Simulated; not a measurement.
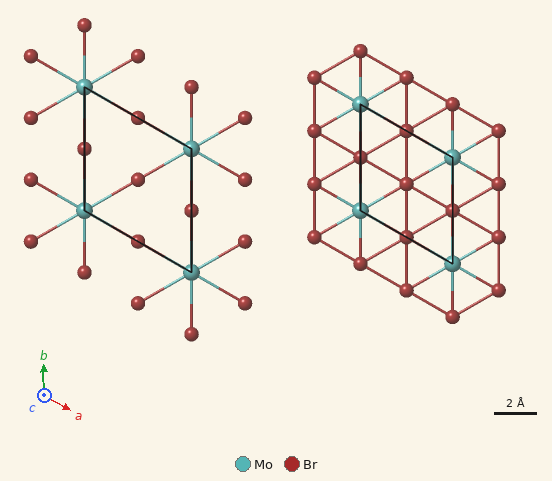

Two geometries of a crystal of MoBr₃ (a generated structure, set up in P6/mmm) (coarse preliminary run), drawn at one scale. One is the start of a relaxation, the other its converged end. A ball-and-stick model of the cell of the calculation, seen along the c axis.

All numbers below come from an electronic-structure code, DFT PBE, scalar-relativistic, plane waves, PAW. (plane-wave cutoff 420 eV; k-point mesh 6 × 6 × 4; occupations gaussian; smearing width 0.1 eV; collinear spin; cell and atoms relaxed; force threshold 0.04 eV/Å; at most 70 steps)

### Which of the two is the end point?

The left one is the relaxed one. The energy falls by 947 meV per atom in 4 accepted moves (5 points after the start). All forces vanish by symmetry, so only the cell relaxes. Pressure: 21.65 GPa at the start and 0.17 GPa at the end. The SCF was repeated once at an unchanged geometry on a basis and grid sized afresh for the cell, which shifted the energy by 6.3 meV per atom at most. No atom moves by more than 0.005 Å relative to the cell. The volume changes by +34.1 %, with a = b 5.165 → 6.003 Å (+16.2 %), c 6.061 → 6.016 Å (−0.8 %). Among the contacts that change: Br–Mo 2.583 → 3.001 Å, Br–Br 2.583 → 3.001 Å. The space group stays P6/mmm (No. 191).

Limits of the set-up: layers or molecules are held without a dispersion correction, so their spacing is unreliable.

The PBE cell relaxation behind this (4 atoms in its input) took 2.3 min of wall time on one thread of Intel Xeon at 2.5 GHz (Skylake/Cascade Lake), with a peak memory of 0.56 GiB. Command: `dft run input.yaml --threads 1 --pin off --max-ram 2560MiB --backend cpu --events-out ev --progress --plain --runs-dir out`. The host was shared with other jobs. The program was a development build.
